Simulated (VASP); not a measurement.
# C214N (charge −1): geometry relaxation (part 1 of 10)

C214N (defect cell, 215 atoms in the cell, total charge −1), computed with Kohn-Sham DFT of a periodic cell, PBE, VASP PAW PBE potentials, recommended (VASP 6.6.1).

The run did not end well.

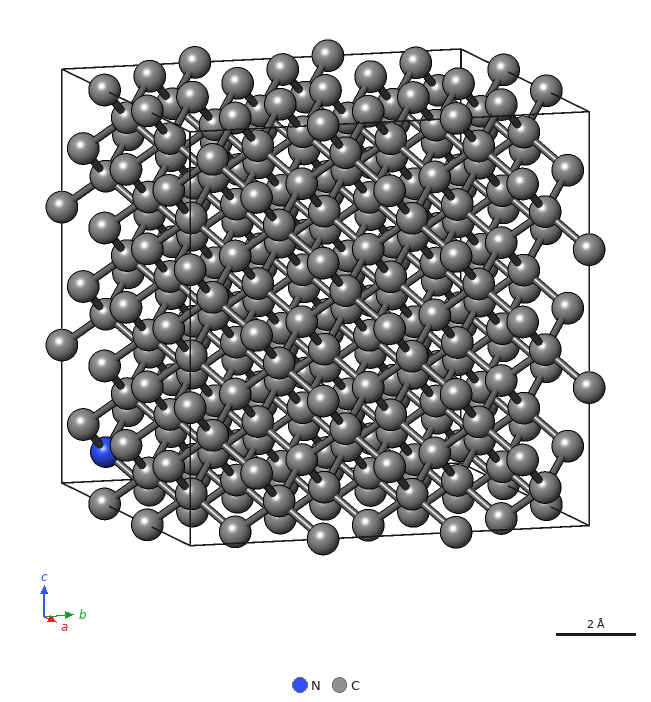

The input geometry (ball-and-stick view of the cell of the calculation, seen slightly off an axis).

## INCAR
```
  ALGO = Normal
  EDIFF = 1E-6
  EDIFFG = -0.015
  ENCUT = 420
  FERDO = 429*1.0 0.0 1.0 0.0 16*0.0
  FERWE = 432*1.0 16*0.0
  GGA = PE
  IBRION = 2
  ISIF = 2
  ISMEAR = -2
  ISPIN = 2
  ISYM = 0
  LASPH = True
  LCHARG = False
  LORBIT = 11
  LREAL = Auto
  LUSENCCL = False
  LWAVE = False
  MAGMOM = 0 0 0 0 0 0 0 0 0 0 0 0 0 0 0 0 0 0 0 0 0 0 0 0 0 0 0 0 0 0 0 0 0 0 0 0 0 0 0 0 0 0 0 0 0 0 0 0 0 0 0 0 0 0 0 0 0 0 0 0 0 0 0 0 0 0 0.66 0 0 0 0 0 0 0 0 0 0 0 0 0 0 0 0 0 0 0 0 0 0 0 0 0 0 0 0 0 0 0 0 0 0 0 0 0 0 0 0 0 0 0 0 0 0 0 0 0 0 0 0 0 0 0 0 0 0 0 0 0 0 0 0 0 0 0 0 0 0 0 0 0 0 0 0 0 0 0 0 0 0 0 0 0 0 0 0 0 0 0 0 0 0 0 0 0 0.66 0 0 0 0 0 0 0 0 0 0 0 0 0 0 0 0 0 0 0 0 0 0 0 0 0 0 0 0 0 0 0 0 0 0.66 0 0 0 0 0 0 0 0 0 0 0 0 0 0 0 0
  NBANDS = 448
  NELECT = 862
  NELM = 100
  NSW = 30
  PREC = Accurate
```

## KPOINTS
```
k-points
0
Gamma
  1 1 1
```

## POSCAR
```
C214N
1.0
   10.7160000000      0.0000000000      0.0000000000
    0.0000000000     10.7160000000      0.0000000000
    0.0000000000      0.0000000000     10.7160000000
N C
1 214
Direct
    0.0833333333      0.0833333333      0.0833333333
    0.0000000000      0.1666666667      0.1666666667
    0.0833333333      0.2500000000      0.2500000000
    0.1666666667      0.0000000000      0.1666666667
    0.2500000000      0.0833333333      0.2500000000
    0.1666666667      0.1666666667      0.0000000000
    0.2500000000      0.2500000000      0.0833333333
    0.0000000000      0.0000000000      0.3333333333
    0.0833333333      0.0833333333      0.4166666667
    0.0000000000      0.1666666667      0.5000000000
    0.0833333333      0.2500000000      0.5833333333
    0.1666666667      0.0000000000      0.5000000000
    0.2500000000      0.0833333333      0.5833333333
    0.1666666667      0.1666666667      0.3333333333
    0.2500000000      0.2500000000      0.4166666667
    0.0000000000      0.0000000000      0.6666666667
    0.0833333333      0.0833333333      0.7500000000
    0.0000000000      0.1666666667      0.8333333333
    0.0833333333      0.2500000000      0.9166666667
    0.1666666667      0.0000000000      0.8333333333
    0.2500000000      0.0833333333      0.9166666667
    0.1666666667      0.1666666667      0.6666666667
    0.2500000000      0.2500000000      0.7500000000
    0.0000000000      0.3333333333      0.0000000000
    0.0833333333      0.4166666667      0.0833333333
    0.0000000000      0.5000000000      0.1666666667
    0.0833333333      0.5833333333      0.2500000000
    0.1666666667      0.3333333333      0.1666666667
    0.2500000000      0.4166666667      0.2500000000
    0.1666666667      0.5000000000      0.0000000000
    0.2500000000      0.5833333333      0.0833333333
    0.0000000000      0.3333333333      0.3333333333
    0.0833333333      0.4166666667      0.4166666667
    0.0000000000      0.5000000000      0.5000000000
    0.0833333333      0.5833333333      0.5833333333
    0.1666666667      0.3333333333      0.5000000000
    0.2500000000      0.4166666667      0.5833333333
    0.1666666667      0.5000000000      0.3333333333
    0.2500000000      0.5833333333      0.4166666667
    0.0000000000      0.3333333333      0.6666666667
    0.0833333333      0.4166666667      0.7500000000
    0.0000000000      0.5000000000      0.8333333333
    0.0833333333      0.5833333333      0.9166666667
    0.1666666667      0.3333333333      0.8333333333
    0.2500000000      0.4166666667      0.9166666667
    0.1666666667      0.5000000000      0.6666666667
    0.2500000000      0.5833333333      0.7500000000
    0.0000000000      0.6666666667      0.0000000000
    0.0833333333      0.7500000000      0.0833333333
    0.0000000000      0.8333333333      0.1666666667
    0.0833333333      0.9166666667      0.2500000000
    0.1666666667      0.6666666667      0.1666666667
    0.2500000000      0.7500000000      0.2500000000
    0.1666666667      0.8333333333      0.0000000000
    0.2500000000      0.9166666667      0.0833333333
    0.0000000000      0.6666666667      0.3333333333
    0.0833333333      0.7500000000      0.4166666667
    0.0000000000      0.8333333333      0.5000000000
    0.0833333333      0.9166666667      0.5833333333
    0.1666666667      0.6666666667      0.5000000000
    0.2500000000      0.7500000000      0.5833333333
    0.1666666667      0.8333333333      0.3333333333
    0.2500000000      0.9166666667      0.4166666667
    0.0000000000      0.6666666667      0.6666666667
    0.0833333333      0.7500000000      0.7500000000
    0.0000000000      0.8333333333      0.8333333333
    0.0833333333      0.9166666667      0.9166666667
    0.1666666667      0.6666666667      0.8333333333
    0.2500000000      0.7500000000      0.9166666667
    0.1666666667      0.8333333333      0.6666666667
    0.2500000000      0.9166666667      0.7500000000
    0.3333333333      0.0000000000      0.0000000000
    0.4166666667      0.0833333333      0.0833333333
    0.3333333333      0.1666666667      0.1666666667
    0.4166666667      0.2500000000      0.2500000000
    0.5000000000      0.0000000000      0.1666666667
    0.5833333333      0.0833333333      0.2500000000
    0.5000000000      0.1666666667      0.0000000000
    0.5833333333      0.2500000000      0.0833333333
    0.3333333333      0.0000000000      0.3333333333
    0.4166666667      0.0833333333      0.4166666667
    0.3333333333      0.1666666667      0.5000000000
    0.4166666667      0.2500000000      0.5833333333
    0.5000000000      0.0000000000      0.5000000000
    0.5833333333      0.0833333333      0.5833333333
    0.5000000000      0.1666666667      0.3333333333
    0.5833333333      0.2500000000      0.4166666667
    0.3333333333      0.0000000000      0.6666666667
    0.4166666667      0.0833333333      0.7500000000
    0.3333333333      0.1666666667      0.8333333333
    0.4166666667      0.2500000000      0.9166666667
    0.5000000000      0.0000000000      0.8333333333
    0.5833333333      0.0833333333      0.9166666667
    0.5000000000      0.1666666667      0.6666666667
    0.5833333333      0.2500000000      0.7500000000
    0.3333333333      0.3333333333      0.0000000000
    0.4166666667      0.4166666667      0.0833333333
    0.3333333333      0.5000000000      0.1666666667
    0.4166666667      0.5833333333      0.2500000000
    0.5000000000      0.3333333333      0.1666666667
    0.5833333333      0.4166666667      0.2500000000
    0.5000000000      0.5000000000      0.0000000000
    0.5833333333      0.5833333333      0.0833333333
    0.3333333333      0.3333333333      0.3333333333
    0.4166666667      0.4166666667      0.4166666667
    0.3333333333      0.5000000000      0.5000000000
    0.4166666667      0.5833333333      0.5833333333
    0.5000000000      0.3333333333      0.5000000000
    0.5833333333      0.4166666667      0.5833333333
    0.5000000000      0.5000000000      0.3333333333
    0.5833333333      0.5833333333      0.4166666667
    0.3333333333      0.3333333333      0.6666666667
    0.4166666667      0.4166666667      0.7500000000
    0.3333333333      0.5000000000      0.8333333333
    0.4166666667      0.5833333333      0.9166666667
    0.5000000000      0.3333333333      0.8333333333
    0.5833333333      0.4166666667      0.9166666667
    0.5000000000      0.5000000000      0.6666666667
    0.5833333333      0.5833333333      0.7500000000
    0.3333333333      0.6666666667      0.0000000000
    0.4166666667      0.7500000000      0.0833333333
    0.3333333333      0.8333333333      0.1666666667
    0.4166666667      0.9166666667      0.2500000000
    0.5000000000      0.6666666667      0.1666666667
    0.5833333333      0.7500000000      0.2500000000
    0.5000000000      0.8333333333      0.0000000000
    0.5833333333      0.9166666667      0.0833333333
    0.3333333333      0.6666666667      0.3333333333
    0.4166666667      0.7500000000      0.4166666667
    0.3333333333      0.8333333333      0.5000000000
    0.4166666667      0.9166666667      0.5833333333
    0.5000000000      0.6666666667      0.5000000000
    0.5833333333      0.7500000000      0.5833333333
    0.5000000000      0.8333333333      0.3333333333
    0.5833333333      0.9166666667      0.4166666667
    0.3333333333      0.6666666667      0.6666666667
    0.4166666667      0.7500000000      0.7500000000
    0.3333333333      0.8333333333      0.8333333333
    0.4166666667      0.9166666667      0.9166666667
    0.5000000000      0.6666666667      0.8333333333
    0.5833333333      0.7500000000      0.9166666667
    0.5000000000      0.8333333333      0.6666666667
    0.5833333333      0.9166666667      0.7500000000
    0.6666666667      0.0000000000      0.0000000000
    0.7500000000      0.0833333333      0.0833333333
    0.6666666667      0.1666666667      0.1666666667
    0.7500000000      0.2500000000      0.2500000000
    0.8333333333      0.0000000000      0.1666666667
    0.9166666667      0.0833333333      0.2500000000
    0.8333333333      0.1666666667      0.0000000000
    0.9166666667      0.2500000000      0.0833333333
    0.6666666667      0.0000000000      0.3333333333
    0.7500000000      0.0833333333      0.4166666667
    0.6666666667      0.1666666667      0.5000000000
    0.7500000000      0.2500000000      0.5833333333
    0.8333333333      0.0000000000      0.5000000000
    0.9166666667      0.0833333333      0.5833333333
    0.8333333333      0.1666666667      0.3333333333
    0.9166666667      0.2500000000      0.4166666667
    0.6666666667      0.0000000000      0.6666666667
    0.7500000000      0.0833333333      0.7500000000
    0.6666666667      0.1666666667      0.8333333333
    0.7500000000      0.2500000000      0.9166666667
    0.8333333333      0.0000000000      0.8333333333
    0.9166666667      0.0833333333      0.9166666667
    0.8333333333      0.1666666667      0.6666666667
    0.9166666667      0.2500000000      0.7500000000
    0.6666666667      0.3333333333      0.0000000000
    0.7500000000      0.4166666667      0.0833333333
    0.6666666667      0.5000000000      0.1666666667
    0.7500000000      0.5833333333      0.2500000000
    0.8333333333      0.3333333333      0.1666666667
    0.9166666667      0.4166666667      0.2500000000
    0.8333333333      0.5000000000      0.0000000000
    0.9166666667      0.5833333333      0.0833333333
    0.6666666667      0.3333333333      0.3333333333
    0.7500000000      0.4166666667      0.4166666667
    0.6666666667      0.5000000000      0.5000000000
    0.7500000000      0.5833333333      0.5833333333
    0.8333333333      0.3333333333      0.5000000000
    0.9166666667      0.4166666667      0.5833333333
    0.8333333333      0.5000000000      0.3333333333
    0.9166666667      0.5833333333      0.4166666667
    0.6666666667      0.3333333333      0.6666666667
    0.7500000000      0.4166666667      0.7500000000
    0.6666666667      0.5000000000      0.8333333333
    0.7500000000      0.5833333333      0.9166666667
    0.8333333333      0.3333333333      0.8333333333
    0.9166666667      0.4166666667      0.9166666667
    0.8333333333      0.5000000000      0.6666666667
    0.9166666667      0.5833333333      0.7500000000
    0.6666666667      0.6666666667      0.0000000000
    0.7500000000      0.7500000000      0.0833333333
    0.6666666667      0.8333333333      0.1666666667
    0.7500000000      0.9166666667      0.2500000000
    0.8333333333      0.6666666667      0.1666666667
    0.9166666667      0.7500000000      0.2500000000
    0.8333333333      0.8333333333      0.0000000000
    0.9166666667      0.9166666667      0.0833333333
    0.6666666667      0.6666666667      0.3333333333
    0.7500000000      0.7500000000      0.4166666667
    0.6666666667      0.8333333333      0.5000000000
    0.7500000000      0.9166666667      0.5833333333
    0.8333333333      0.6666666667      0.5000000000
    0.9166666667      0.7500000000      0.5833333333
    0.8333333333      0.8333333333      0.3333333333
    0.9166666667      0.9166666667      0.4166666667
    0.6666666667      0.6666666667      0.6666666667
    0.7500000000      0.7500000000      0.7500000000
    0.6666666667      0.8333333333      0.8333333333
    0.7500000000      0.9166666667      0.9166666667
    0.8333333333      0.6666666667      0.8333333333
    0.9166666667      0.7500000000      0.9166666667
    0.8333333333      0.8333333333      0.6666666667
    0.9166666667      0.9166666667      0.7500000000
```

Launch command:
```bash
cat potpaw_PBE.64/N/POTCAR potpaw_PBE.64/C/POTCAR > POTCAR
mpirun -np 1 vasp_gam > vasp.out
```

## OSZICAR
```
N       E                     dE             d eps       ncg     rms          rms(c)
DAV:   1     0.657032529929E+04    0.65703E+04   -0.47480E+05  1800   0.168E+03
DAV:   2    -0.137843492544E+04   -0.79488E+04   -0.78431E+04  2368   0.392E+02
DAV:   3    -0.198529649477E+04   -0.60686E+03   -0.60389E+03  1968   0.109E+02
DAV:   4    -0.200052879549E+04   -0.15232E+02   -0.15170E+02  1888   0.208E+01
DAV:   5    -0.200102621258E+04   -0.49742E+00   -0.49655E+00  2000   0.330E+00    0.580E+01
DAV:   6    -0.194957681855E+04    0.51449E+02   -0.41826E+01  1880   0.102E+01    0.347E+01
DAV:   7    -0.193290123369E+04    0.16676E+02   -0.53637E+01  1864   0.110E+01    0.959E+00
DAV:   8    -0.193293256336E+04   -0.31330E-01   -0.45627E+00  1952   0.339E+00    0.530E+00
DAV:   9    -0.193306382385E+04   -0.13126E+00   -0.31681E+00  1904   0.209E+00    0.460E+00
DAV:  10    -0.193298820195E+04    0.75622E-01   -0.82776E-01  1920   0.137E+00    0.296E+00
DAV:  11    -0.193303717728E+04   -0.48975E-01   -0.28642E+00  2104   0.180E+00    0.423E+00
DAV:  12    -0.193295464961E+04    0.82528E-01   -0.57486E-01  1968   0.117E+00    0.290E+00
DAV:  13    -0.193293785196E+04    0.16798E-01   -0.91043E-02  1896   0.414E-01    0.255E+00
DAV:  14    -0.193294516454E+04   -0.73126E-02   -0.10373E-01  1976   0.251E-01    0.276E+00
DAV:  15    -0.193294424219E+04    0.92235E-03   -0.10496E-01  2112   0.366E-01    0.294E+00
DAV:  16    -0.193294051900E+04    0.37232E-02   -0.24344E-01  1976   0.378E-01    0.266E+00
DAV:  17    -0.193292251412E+04    0.18005E-01   -0.33657E-02  2040   0.306E-01    0.237E+00
DAV:  18    -0.193293132459E+04   -0.88105E-02   -0.17021E-01  2048   0.182E-01    0.263E+00
DAV:  19    -0.193292766685E+04    0.36577E-02   -0.36738E-02  2064   0.155E-01    0.253E+00
DAV:  20    -0.193292472629E+04    0.29406E-02   -0.50034E-02  2064   0.139E-01    0.243E+00
DAV:  21    -0.193292725330E+04   -0.25270E-02   -0.91007E-02  2064   0.138E-01    0.250E+00
DAV:  22    -0.193292449088E+04    0.27624E-02   -0.65160E-03  2008   0.857E-02    0.244E+00
DAV:  23    -0.193292335931E+04    0.11316E-02   -0.23476E-02  1984   0.586E-02    0.239E+00
DAV:  24    -0.193292568592E+04   -0.23266E-02   -0.55168E-02  2024   0.991E-02    0.246E+00
DAV:  25    -0.193292343978E+04    0.22461E-02   -0.45919E-03  2096   0.731E-02    0.241E+00
DAV:  26    -0.193292410639E+04   -0.66661E-03   -0.24955E-02  2032   0.563E-02    0.244E+00
DAV:  27    -0.193292439495E+04   -0.28856E-03   -0.28354E-02  2064   0.793E-02    0.242E+00
DAV:  28    -0.193292311579E+04    0.12792E-02   -0.70411E-03  2072   0.802E-02    0.242E+00
DAV:  29    -0.193292413961E+04   -0.10238E-02   -0.13301E-02  2008   0.631E-02    0.242E+00
DAV:  30    -0.193292412160E+04    0.18012E-04   -0.30170E-02  2072   0.717E-02    0.243E+00
DAV:  31    -0.193292305698E+04    0.10646E-02   -0.44179E-03  2032   0.774E-02    0.240E+00
DAV:  32    -0.193292439352E+04   -0.13365E-02   -0.32586E-02  2032   0.689E-02    0.243E+00
DAV:  33    -0.193292322115E+04    0.11724E-02   -0.39945E-03  2040   0.709E-02    0.240E+00
DAV:  34    -0.193292378883E+04   -0.56769E-03   -0.17428E-02  2000   0.539E-02    0.242E+00
DAV:  35    -0.193292367403E+04    0.11481E-03   -0.18343E-02  2032   0.736E-02    0.242E+00
DAV:  36    -0.193292322290E+04    0.45112E-03   -0.73209E-03  2016   0.718E-02    0.240E+00
DAV:  37    -0.193292365044E+04   -0.42754E-03   -0.19519E-02  2016   0.628E-02    0.242E+00
DAV:  38    -0.193292332402E+04    0.32642E-03   -0.69066E-03  2024   0.694E-02    0.240E+00
DAV:  39    -0.193292291884E+04    0.40518E-03   -0.49302E-03  2016   0.571E-02    0.241E+00
DAV:  40    -0.193292370203E+04   -0.78319E-03   -0.99329E-03  1984   0.635E-02    0.241E+00
DAV:  41    -0.193292284137E+04    0.86066E-03   -0.61494E-03  2000   0.608E-02    0.241E+00
DAV:  42    -0.193292298631E+04   -0.14493E-03   -0.61466E-04  1968   0.669E-02    0.238E+00
DAV:  43    -0.193292214995E+04    0.83636E-03   -0.48140E-04  1888   0.240E-02    0.241E+00
DAV:  44    -0.193292368543E+04   -0.15355E-02   -0.15944E-02  1968   0.783E-02    0.241E+00
DAV:  45    -0.193292303091E+04    0.65452E-03   -0.45286E-03  2016   0.660E-02    0.240E+00
DAV:  46    -0.193292365015E+04   -0.61924E-03   -0.16283E-02  2000   0.663E-02    0.242E+00
DAV:  47    -0.193292312370E+04    0.52645E-03   -0.18077E-03  2008   0.625E-02    0.238E+00
DAV:  48    -0.193292272468E+04    0.39902E-03   -0.97725E-04  1904   0.343E-02    0.238E+00
DAV:  49    -0.193292224321E+04    0.48147E-03   -0.45802E-03  2040   0.252E-02    0.242E+00
DAV:  50    -0.193292332031E+04   -0.10771E-02   -0.17058E-03  1944   0.748E-02    0.239E+00
DAV:  51    -0.193292287634E+04    0.44397E-03   -0.97107E-04  1888   0.338E-02    0.239E+00
DAV:  52    -0.193292218518E+04    0.69116E-03   -0.79876E-05  1968   0.209E-02    0.237E+00
DAV:  53    -0.193292203382E+04    0.15136E-03   -0.25134E-03  2000   0.113E-02    0.242E+00
DAV:  54    -0.193292327290E+04   -0.12391E-02   -0.98260E-04  1912   0.780E-02    0.239E+00
DAV:  55    -0.193292287670E+04    0.39620E-03   -0.11056E-04  1832   0.254E-02    0.239E+00
DAV:  56    -0.193292233733E+04    0.53937E-03   -0.49082E-04  1872   0.109E-02    0.237E+00
DAV:  57    -0.193292216167E+04    0.17566E-03   -0.27761E-03  1944   0.225E-02    0.241E+00
DAV:  58    -0.193292358291E+04   -0.14212E-02   -0.51950E-03  1864   0.648E-02    0.241E+00
DAV:  59    -0.193292321148E+04    0.37143E-03   -0.33934E-04  1936   0.453E-02    0.239E+00
DAV:  60    -0.193292245032E+04    0.76116E-03   -0.23114E-03  2000   0.227E-02    0.239E+00
DAV:  61    -0.193292260651E+04   -0.15619E-03   -0.62436E-04  1944   0.432E-02    0.238E+00
DAV:  62    -0.193292230640E+04    0.30011E-03   -0.29493E-03  1920   0.158E-02    0.240E+00
DAV:  63    -0.193292295572E+04   -0.64932E-03   -0.96068E-04  1856   0.495E-02    0.239E+00
DAV:  64    -0.193292291689E+04    0.38828E-04   -0.15129E-04  1952   0.291E-02    0.239E+00
DAV:  65    -0.193292256593E+04    0.35096E-03   -0.20735E-05  1968   0.850E-03    0.238E+00
DAV:  66    -0.193292215587E+04    0.41005E-03   -0.19575E-04  1784   0.921E-03    0.237E+00
DAV:  67    -0.193292233045E+04   -0.17458E-03   -0.60934E-03  1968   0.179E-02    0.242E+00
DAV:  68    -0.193292383031E+04   -0.14999E-02   -0.58243E-04  1856   0.668E-02    0.240E+00
DAV:  69    -0.193292339371E+04    0.43660E-03   -0.82725E-05  1936   0.200E-02    0.240E+00
DAV:  70    -0.193292296749E+04    0.42622E-03   -0.25607E-05  1824   0.956E-03    0.238E+00
DAV:  71    -0.193292233044E+04    0.63705E-03   -0.16502E-04  1864   0.133E-02    0.237E+00
DAV:  72    -0.193292230109E+04    0.29347E-04   -0.59868E-03  1976   0.177E-02    0.242E+00
DAV:  73    -0.193292394294E+04   -0.16418E-02   -0.38180E-03  1832   0.640E-02    0.242E+00
DAV:  74    -0.193292299042E+04    0.95252E-03   -0.96279E-04  2016   0.451E-02    0.238E+00
DAV:  75    -0.193292247634E+04    0.51407E-03   -0.19702E-04  1904   0.286E-02    0.237E+00
DAV:  76    -0.193292235651E+04    0.11984E-03   -0.55922E-03  2000   0.177E-02    0.241E+00
DAV:  77    -0.193292339747E+04   -0.10410E-02   -0.75635E-04  1896   0.640E-02    0.239E+00
DAV:  78    -0.193292286400E+04    0.53347E-03   -0.12708E-04  1968   0.253E-02    0.239E+00
DAV:  79    -0.193292230083E+04    0.56317E-03   -0.11210E-04  1928   0.135E-02    0.237E+00
DAV:  80    -0.193292218110E+04    0.11972E-03   -0.29282E-03  1856   0.118E-02    0.240E+00
DAV:  81    -0.193292333378E+04   -0.11527E-02   -0.12139E-03  1824   0.540E-02    0.240E+00
DAV:  82    -0.193292260428E+04    0.72950E-03   -0.52793E-04  1984   0.320E-02    0.238E+00
DAV:  83    -0.193292262163E+04   -0.17356E-04   -0.98546E-04  1840   0.220E-02    0.238E+00
DAV:  84    -0.193292254580E+04    0.75833E-04   -0.18228E-03  1928   0.248E-02    0.239E+00
DAV:  85    -0.193292290382E+04   -0.35802E-03   -0.11220E-03  1840   0.352E-02    0.239E+00
DAV:  86    -0.193292299048E+04   -0.86657E-04   -0.92529E-04  1872   0.258E-02    0.239E+00
DAV:  87    -0.193292293269E+04    0.57788E-04   -0.21942E-04  1920   0.209E-02    0.239E+00
```

Cost: the PBE relaxation behind this (215 atoms in its input) was stopped at its time limit after 2.2 h of wall time on one NVIDIA H100 GPU, with one MPI rank of AMD EPYC 7R13 (Zen 3). The host and GPU were shared with other jobs, which can slow a run.
